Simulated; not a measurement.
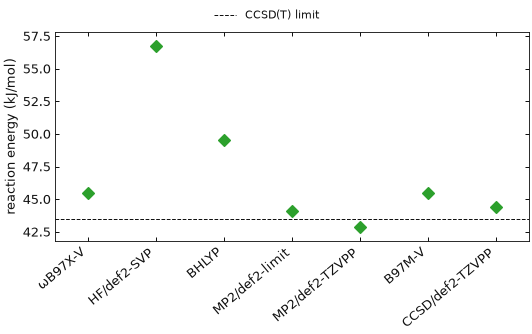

Electronic reaction energy of CH₄AlClSi ([Cl][Al]1[CH2][SiH2]1) + H₂S (S) → CH₅AlSSi ([SH][Al]1[CH2][SiH2]1) + HCl (Cl) (SMILES in brackets) at several levels (functionals in def2-TZVPP unless a basis is named), isolated molecules at PBE0-D4 triple-zeta geometries, minima by their frequencies, no zero-point or thermal terms. The line is frozen-core CCSD(T) at the basis limit (MP2 extrapolated from triple and quadruple zeta, plus CCSD(T) less MP2 in a smaller set). No dispersion term is added to BHLYP. The distance of HF/def2-SVP, MP2/def2-TZVPP and CCSD/def2-TZVPP to the limit includes basis error.

What do zero-point energy and temperature add?

Zero-point change −0.9 kJ/mol; at 298.15 K and 1 bar the CCSD(T) limit plus thermal terms gives an enthalpy of reaction of 43.3 and a free energy of 44.8 kJ/mol (harmonic PBE0-D4 modes, ideal gas).

Give the values.

```csv
level,kJ/mol,less CCSD(T) limit
ωB97X-V,45.5,2.0
HF/def2-SVP,56.7,13.2
BHLYP,49.6,6.0
MP2/def2-limit,44.1,0.6
MP2/def2-TZVPP,42.9,−0.6
B97M-V,45.5,1.9
CCSD/def2-TZVPP,44.4,0.9
CCSD(T) limit,43.5,0.0
```
